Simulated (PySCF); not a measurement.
C$_{3}$H$_{9}$BClN (SMILES CB(Cl)N(C)C)

```yaml
atoms:
  - { symbol: C, position_ang: [2.2115, 0.1387, -0.2663] }
  - { symbol: B, position_ang: [0.7870, -0.5358, -0.2222] }
  - { symbol: Cl, position_ang: [0.6272, -2.2250, -0.5671] }
  - { symbol: N, position_ang: [-0.4007, 0.2489, 0.1073] }
  - { symbol: C, position_ang: [-1.0507, -0.0764, 1.3655] }
  - { symbol: C, position_ang: [-1.3637, 0.4283, -0.9661] }
  - { symbol: H, position_ang: [2.2158, 0.9641, -0.9764] }
  - { symbol: H, position_ang: [2.4466, 0.5832, 0.6995] }
  - { symbol: H, position_ang: [3.0161, -0.5417, -0.5311] }
  - { symbol: H, position_ang: [-1.7524, 0.7214, 1.6156] }
  - { symbol: H, position_ang: [-1.6009, -1.0282, 1.3276] }
  - { symbol: H, position_ang: [-0.2988, -0.1408, 2.1499] }
  - { symbol: H, position_ang: [-0.8384, 0.7293, -1.8707] }
  - { symbol: H, position_ang: [-1.9377, -0.4852, -1.1809] }
  - { symbol: H, position_ang: [-2.0610, 1.2193, -0.6845] }
```

Geometry: GFN2-xTB.

Level of theory: PySCF 2.14.0, B3LYP/pcSseg-1, SCF density, in a chloroform solvent model, non-relativistic.

**What can the converged electron density and electron localisation function tell about the bonding?**

C–N (1.45 Å): ρ at the midpoint is about 1.9 e/Å³; the ELF peaks at about 0.90 between the atoms (a shared electron pair).
C–H (1.09 Å): the density is about 2 e/Å³ at the midpoint; the ELF climbs to about 1 towards the hydrogen, as it does in any bond to H; an ordinary covalent bond to hydrogen.

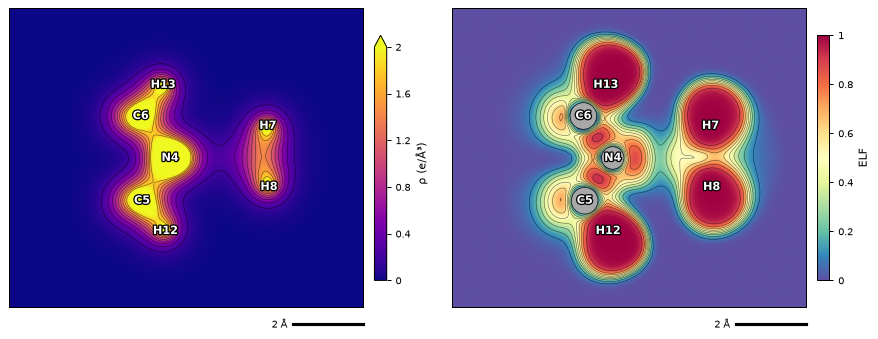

Computed electron density and electron localisation function on the plane of atoms N4, C6 and H13, in this order. Grey discs cover the atomic cores in the ELF map. 

Timing: the B3LYP/pcSseg-1 NMR shielding run behind this (15 atoms in its input) took 17 s on one thread of Arm Neoverse V2, with a peak memory of 0.84 GiB. The host was shared with other jobs.
